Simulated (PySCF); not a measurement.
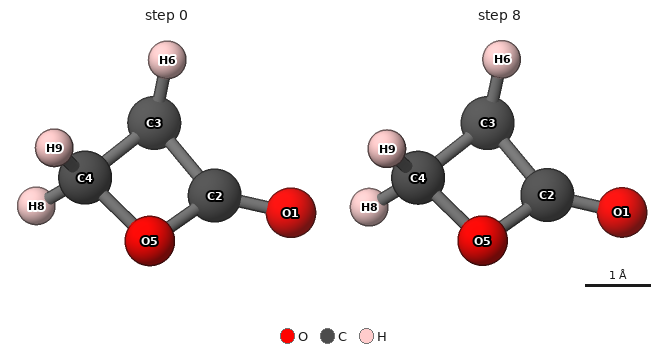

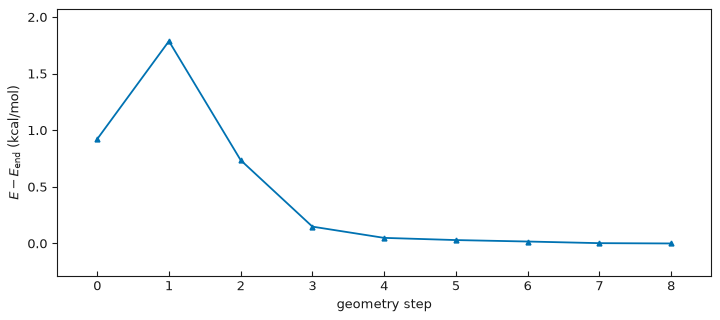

First and last geometry of a relaxation of C3H4O2, with the history of the run. A ball-and-stick model, seen at a tilt.

The start comes from MMFF94s.

Computed with PySCF, PBE0-D3(BJ)/def2-SVP geometry optimisation, gas phase. 

> What do the curves and the structures tell?

It converged. Over 8 geometry steps the energy falls by 0.92 kcal/mol. An O atom moves most after the best rigid fit: 0.030 Å. By element the largest moves are O 0.030 Å, H 0.025 Å, C 0.010 Å. Near-neighbour distances that change, for instance: C–O 1.209 → 1.185 Å, C–C 1.537 → 1.522 Å, C–O 1.452 → 1.446 Å, C–H 1.094 → 1.099 Å.

```csv
step,"E − E(0), kcal/mol"
0,0.00
1,0.87
2,-0.19
3,-0.77
4,-0.87
5,-0.89
6,-0.91
7,-0.92
8,-0.92
```

Time and hardware: the PBE0-D3(BJ)/def2-SVP geometry optimisation behind this (9 atoms in its input) took 25 s of wall time on one thread of Intel Xeon Platinum 8375C, with a peak memory of 0.38 GiB. The host was shared with other jobs.
